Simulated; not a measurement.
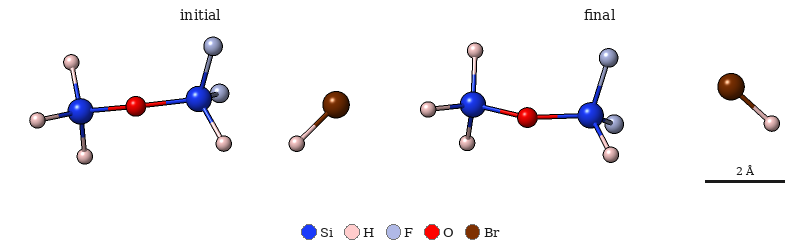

The structure of Si₂H₅OBrF₂ before (left) and after (right) a relaxation, at one scale.

A ball-and-stick model, seen at a tilt.

The run was meant to prepare an end point of a later path (reaction) calculation, from a guessed geometry; whether the relaxed structure still is that end point isn't judged here.

Theory: RKS PBE0-D4/def2-SVP.

The input:
```yaml
crystal:
  periodic: [false, false, false]
  atoms:
    - { symbol: Si, position_ang: [-0.114899, 0.004737, 0.018765] }
    - { symbol: H, position_ang: [0.086559, 0.025611, 1.469941] }
    - { symbol: F, position_ang: [1.286519, 0.239413, -0.722312] }
    - { symbol: O, position_ang: [-1.159084, 1.163702, -0.423365] }
    - { symbol: Si, position_ang: [-2.605807, 1.588383, -1.150218] }
    - { symbol: H, position_ang: [-3.734115, 0.894754, -0.455327] }
    - { symbol: H, position_ang: [-2.747861, 3.064665, -1.01925] }
    - { symbol: H, position_ang: [-2.587207, 1.195195, -2.587894] }
    - { symbol: F, position_ang: [-0.69149, -1.423334, -0.438826] }
    - { symbol: Br, position_ang: [1.948052, -2.433075, 1.506557] }
    - { symbol: H, position_ang: [1.154833, -1.34435, 2.159928] }
basis:
  gaussian: { orbitals: def2-SVP }
hamiltonian:
  xc: pbe0
  dispersion: d4
relax:
  f_tol: 0.03
  max_steps: 50
```

Launched with:
```bash
dft run input.yaml --threads 4 --pin off --max-ram 5120MiB --backend cpu --events-out ev --progress --plain --runs-dir out
```

Q: Summarise the run.

A: H11 moves most after the best rigid fit: 2.00 Å. Largest moves by element: H 2.00 Å, F 0.80 Å, Br 0.70 Å, Si 0.47 Å, O 0.37 Å. Near-neighbour distances that change, for instance: Si1–Br10 3.523 → 3.733 Å, Br10–H11 1.497 → 1.423 Å, Si1–F3 1.603 → 1.609 Å, O4–Si5 1.674 → 1.668 Å. Among other motions, groups turn about Si1–O4 by about 35°. The energy falls by 0.201 eV in 25 accepted moves (28 points after the start). The largest force component goes from 1.3 to 0.024 eV/Å. The line search rejected the trial steps at points 5, 15, 24 of the run, counted from 0. The forces were under the threshold at step 14 (counted from 0), but the run went on from there. Cost: 93 s on 4 threads of Arm Neoverse V1, with other jobs on the host, peak memory 0.38 GiB.
